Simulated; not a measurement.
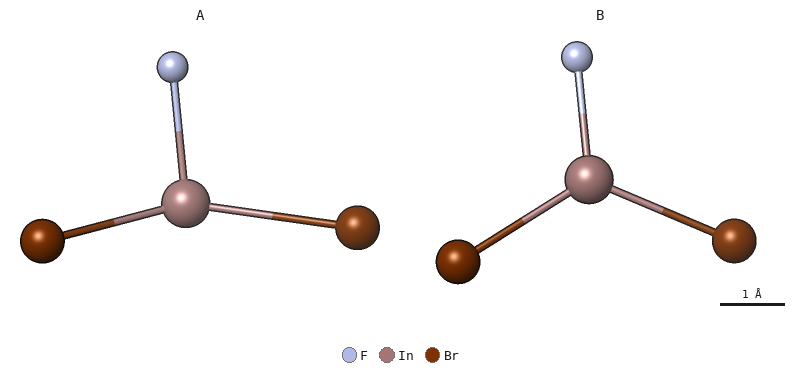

Two geometries of InBr$_{2}$F (coarse preliminary run), drawn at one scale. One is the start of a relaxation, the other its converged end. Style: ball-and-stick. Shown at a tilt.

Computed with RKS PBE-D4/def2-SVP. Set-up: force threshold 0.03 eV/Å; at most 200 steps.

**Which geometry has the lower energy?**

Structure B is the relaxed one. The start comes from a force field. Over 5 accepted moves (6 points after the start) the energy falls by 0.899 eV. The largest force component goes from 3.1 to 0.00051 eV/Å. The line search rejected the trial step at point 5 of the run, counted from 0. The largest move after the best rigid fit is that of the In atom, 0.47 Å. By element the largest moves are In 0.47 Å, Br 0.42 Å, F 0.24 Å. Some distances before and after: Br–In 2.736 → 2.473 Å, F–In 2.152 → 1.967 Å. Bond angles that change, for instance: Br–In–Br 146.1° → 124.4°, F–In–Br 97.9° → 117.8°, F–In–Br 103.3° → 117.8°.

A run of the calculation behind this (4 atoms in its input) took 8.5 s on 4 threads of Arm Neoverse V1. Launch command: `dft run in.yaml --threads 4 --pin off --events-out ev --progress --plain --max-ram 10444MiB`. The host was shared, and the program was a development build.
